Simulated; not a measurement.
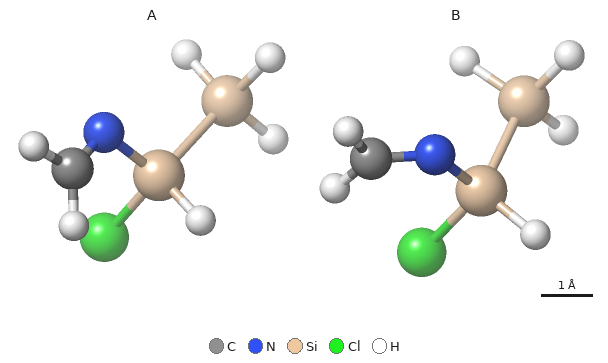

Two geometries of CH6ClNSi2 (coarse preliminary run), drawn at one scale. One is the start of a relaxation, the other its converged end. A ball-and-stick model, seen from a free direction.

Computed with an electronic-structure code, RKS PBE-D4/def2-SVP. Settings: force threshold 0.03 eV/Å; at most 200 steps.

Question: Which one is relaxed?

Answer: Structure B is the relaxed one. The start comes from a force field. The largest move after the best rigid fit is that of an H atom, 1.43 Å. Largest moves by element: H 1.43 Å, N 0.79 Å, Si 0.49 Å, Cl 0.42 Å, C 0.28 Å. Near-neighbour distances that change, for instance: H–Si 1.420 → 1.504 Å, C–N 1.221 → 1.274 Å, H–Si 1.454 → 1.505 Å, Cl–Si 2.063 → 2.111 Å. Bond angles that change, for instance: C–N–Si 114.9° → 128.1°, N–Si–Si 113.2° → 107.6°, H–C–H 110.6° → 115.8°. Among other motions, groups turn about N–Si by about 70°. The energy falls by 14.8 kcal/mol in 15 accepted moves (16 points after the start). Largest force component: 4.3 eV/Å at the start, 0.025 eV/Å at the end. The line search rejected the trial step at point 3 of the run, counted from 0.

The run behind this (11 atoms in its input) needed 23 s of wall time on 4 threads of Arm Neoverse V1. The command was `dft run in.yaml --threads 4 --pin off --events-out ev --progress --plain --max-ram 10444MiB`. The host was shared, so the time is rough. The program was a development build.
